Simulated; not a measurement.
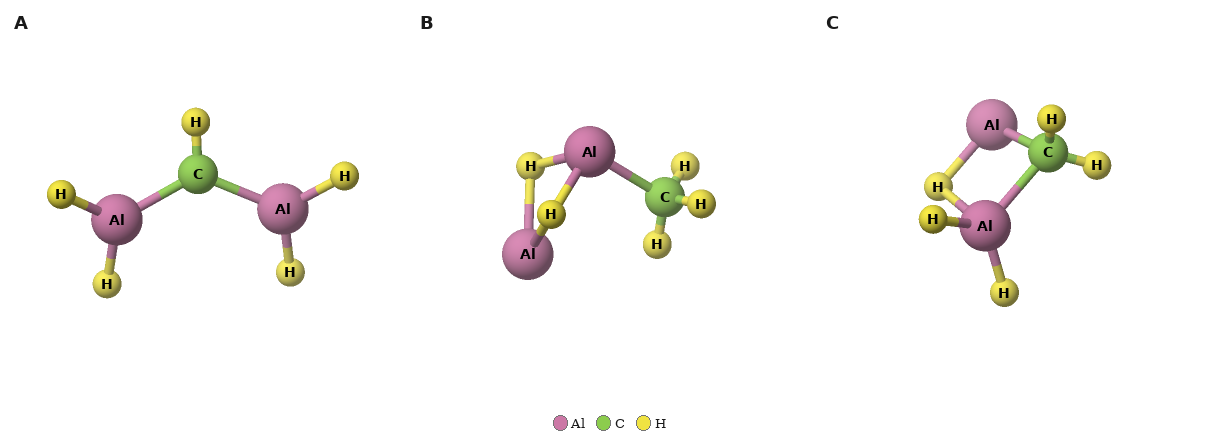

3 stationary structures of one formula. The species is neutral and a spin doublet. Geometries: PBE0-D4/def2-TZVP. Electronic energies: PBE0-D4/def2-TZVP, without zero-point energy. No frequency run is at hand to confirm each as a minimum. Each is one conformer, not always the lowest.

Rank them by energy, lowest first.

Answer. B is lowest (Cs); C lies 11.5 kJ/mol above it (Cs), A lies 107.7 kJ/mol above it (Cs).

Time and hardware: 3 timed runs behind this (inputs of 8 atoms) needed 31 s to 3.4 min of wall time each, on 2 threads of Arm Neoverse V2. The hosts were shared, so the times are rough. The program was a development build.
